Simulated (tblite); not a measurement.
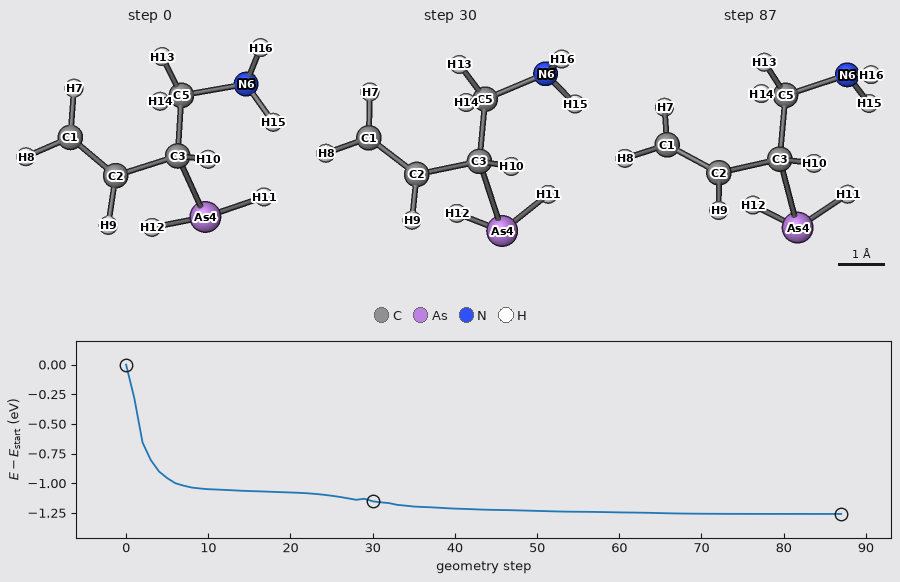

Frames of a relaxation of C$_{4}$H$_{10}$AsN, marked on the history of the run. The picture is a ball-and-stick view, seen at a tilt.

The calculation used GFN2-xTB geometry optimisation, gas phase (tblite 0.8.0). 

> Describe the path.

After 87 geometry steps the energy has fallen by 1.258 eV. The atom that moves furthest after the best rigid fit is H7 (1.06 Å). By element the largest moves are H 1.06 Å, C 0.35 Å, As 0.29 Å, N 0.23 Å. Near-neighbour distances that change, for instance: As4–H12 1.594 → 1.501 Å, N6–H16 1.052 → 1.015 Å, As4–H11 1.545 → 1.509 Å, C3–As4 1.986 → 2.019 Å. Among the angles between lasting bonds that change: H11–As4–H12 109.6° → 89.1°, C3–As4–H11 112.5° → 95.1°, C3–As4–H12 108.5° → 93.6°. Groups turn about C5–N6 by about 45°, C2–C3 by about 40°. From step 0 to 30: H15 moves most (0.62 Å), energy −1.152 eV. From step 30 to 87: H7 moves most (0.61 Å), energy −0.107 eV.

| step | E − E(0), eV |
| --- | --- |
| 0 | 0.0000 |
| 1 | -0.2823 |
| 2 | -0.6556 |
| 3 | -0.8036 |
| 4 | -0.9000 |
| 5 | -0.9562 |
| 6 | -0.9995 |
| 7 | -1.0198 |
| 8 | -1.0359 |
| 9 | -1.0438 |
| 10 | -1.0497 |
| 14 | -1.0625 |
| 18 | -1.0725 |
| 22 | -1.0839 |
| 26 | -1.1147 |
| 30 | -1.1516 |
| 34 | -1.1882 |
| 38 | -1.2057 |
| 42 | -1.2179 |
| 46 | -1.2254 |
| 51 | -1.2344 |
| 55 | -1.2398 |
| 59 | -1.2439 |
| 63 | -1.2479 |
| 67 | -1.2541 |
| 71 | -1.2567 |
| 75 | -1.2576 |
| 79 | -1.2579 |
| 83 | -1.2581 |
| 87 | -1.2582 |

Cost: the GFN2-xTB geometry optimisation behind this (16 atoms in its input) took 0.45 s of wall time on one thread of Arm Neoverse V2, with a peak memory of 0.18 GiB. The host was shared with other jobs.
